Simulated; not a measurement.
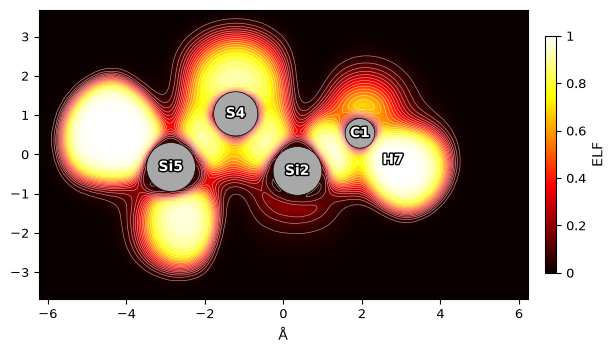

Figure 1: CH8OSSi2. Electron localisation function on the plane of atoms C1, Si2 and S4. Grey discs cover the atomic cores.

Geometry: PBE0-D4/def2-TZVP.

Computed with RKS PBE0-D4/def2-TZVPP.

```yaml
atoms:
  - { symbol: C, position_ang: [-2.3469, -0.1585, 0.4419] }
  - { symbol: Si, position_ang: [-0.6520, -0.1609, -0.3162] }
  - { symbol: O, position_ang: [0.0118, -1.6633, -0.4326] }
  - { symbol: S, position_ang: [0.5533, 1.1199, 0.9078] }
  - { symbol: Si, position_ang: [2.4162, 0.8093, -0.0943] }
  - { symbol: H, position_ang: [-2.7627, 0.8520, 0.4475] }
  - { symbol: H, position_ang: [-3.0162, -0.8031, -0.1335] }
  - { symbol: H, position_ang: [-2.3208, -0.5195, 1.4729] }
  - { symbol: H, position_ang: [-0.6632, 0.3318, -1.7123] }
  - { symbol: H, position_ang: [0.2376, -2.1094, 0.3857] }
  - { symbol: H, position_ang: [3.2907, 1.9507, 0.2706] }
  - { symbol: H, position_ang: [3.0605, -0.4550, 0.3417] }
  - { symbol: H, position_ang: [2.2121, 0.7713, -1.5644] }
```

**Interpret the plot.**

The plane passes through C, Si, S and H nuclei. C–Si (1.86 Å): the ELF peaks at about 0.95 between the atoms (a shared electron pair). Si–S (2.14 Å): the ELF peaks at about 0.90 between the atoms; localised, covalent bonding. C–H (1.09 Å): the ELF climbs to about 1 towards the hydrogen, as it does in any bond to H; an ordinary covalent bond to hydrogen. The ELF also peaks beside S4, away from the bonds: lone-pair regions.

Time and hardware: the PBE0-D4/def2-TZVPP single point behind this (13 atoms in its input) took 2.5 s (wall time) on 4 threads of Intel Xeon 6975P-C. Launch command: `dft run in.yaml --threads 4 --pin off --events-out ev --progress --plain --max-ram 10444MiB`. The host was shared, and the program was a development build.
